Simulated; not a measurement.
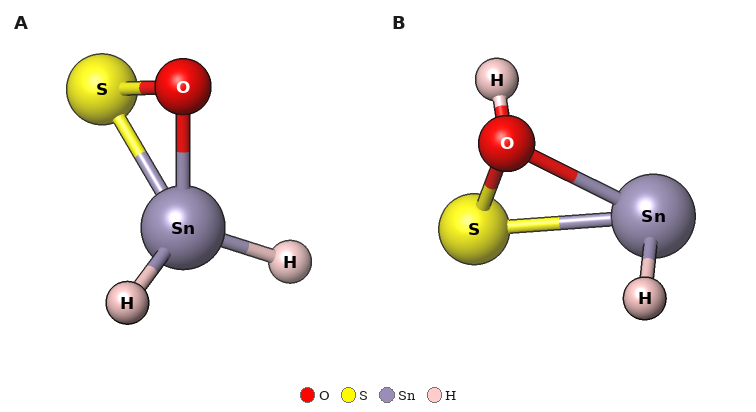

2 stationary structures of one formula. Geometries: PBE0-D4/def2-TZVP. Electronic energies: PBE-D4/def2-TZVPP, without zero-point energy. No frequency run is at hand to confirm each as a minimum.

### Rank them by energy, lowest first.

B is lowest (C1); A lies 97.9 kJ/mol above it (Cs).

Of two timed runs behind this (PBE-D4/def2-TZVPP; inputs of 5 atoms), the shorter needed 1.2 s of wall time and the longer 1.4 s, on 2 threads of AMD EPYC 7R32. The hosts were shared with other jobs. The program was a development build.
